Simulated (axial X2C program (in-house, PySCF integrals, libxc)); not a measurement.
# Relativistic diatomic calculation, with input and output: HsLi⁻

HsLi⁻, single determinant with Ω = 3 (not the lowest found). Level asked for: PBE0, two-component X2C with atomic mean-field Coulomb and Gaunt terms, Hs dyall-acv3z, Li dyall-av3z (cores contracted) (axial X2C program (in-house, PySCF integrals, libxc)).

### Input
```
{"zs": [108, 3], "q": -1, "bas": ["dyall-acv3z", "dyall-av3z"], "levels": ["PBE0", "HF", "r2SCAN"], "cc": true, "r0": 2.67, "thr": -2.0, "nmax": 90, "npts": 10, "nst": 2, "ntry": 6}
```

The line is the task of a batch: nuclear charges, charge, bases, the levels to run, a first guess of the distance and further settings. This report covers PBE0 with spin-orbit coupling. The log is that of the reference distance 2.651 Å.

Hardware: 1 CPU thread, shared host.

Launched within a batch (the task file carries these settings):
```bash
python <driver script> task.json out
```

### Log
```
two-component X2C + atomic mean field  PBE0
basis functions 281  fitting functions 1193  grid points 5083
iter        total energy     max residual
   1     -42782.575924997     2.08e+01
   2     -42783.906629465     1.68e-02
   3     -42783.454347212     9.36e-02
   4     -42783.914943586     7.68e-03
   5     -42783.917915242     4.87e-03
   6     -42783.918397813     2.87e-03
   7     -42783.918619551     3.66e-04
   8     -42783.918652258     2.22e-04
   9     -42783.918663967     1.49e-04
  10     -42783.918666977     5.04e-05
  11     -42783.918667827     5.73e-05
  12     -42783.918668413     3.53e-05
  13     -42783.918668894     1.50e-05
  14     -42783.918668980     6.94e-06
  15     -42783.918668998     4.91e-06
  16     -42783.918669002     2.45e-06
  17     -42783.918669003     8.40e-07
converged
one-electron -57726.83932655  Coulomb 15603.23107412  exact exchange -164.17699265  xc functional -506.22969209  nuclear repulsion 64.67499673  atomic mean-field constant -54.57872858
```

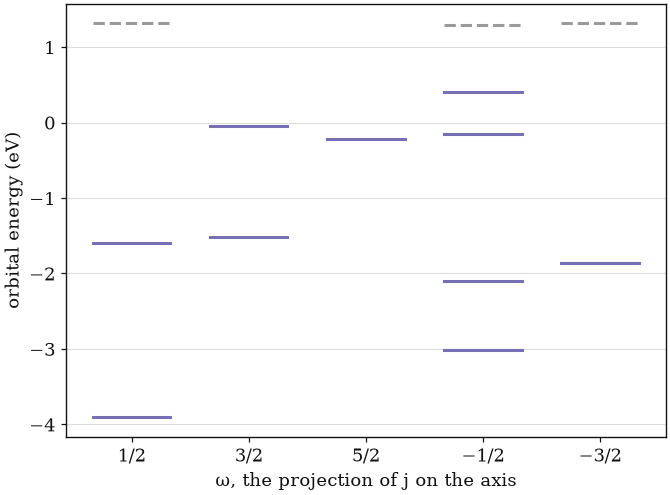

**Figure 1.** Orbital energies near the frontier at 2.65 Å, filled (solid) and empty (dashed). The highest filled spinor (−1/2; 41 % Li s, 31 % Li p) lies at 0.41 eV, the lowest empty one (−1/2; 82 % Li p, 14 % Li s) at 1.29 eV. A filled level above zero is held only by the finite basis .

### What the run reported

| quantity | value |
| --- | --- |
| outcome | not converged in a step after the SCF shown |
| wall time | 2.4 s |

### Diagnosis

The SCF whose log is shown converged, but a later step did not. The run therefore gave no full result.
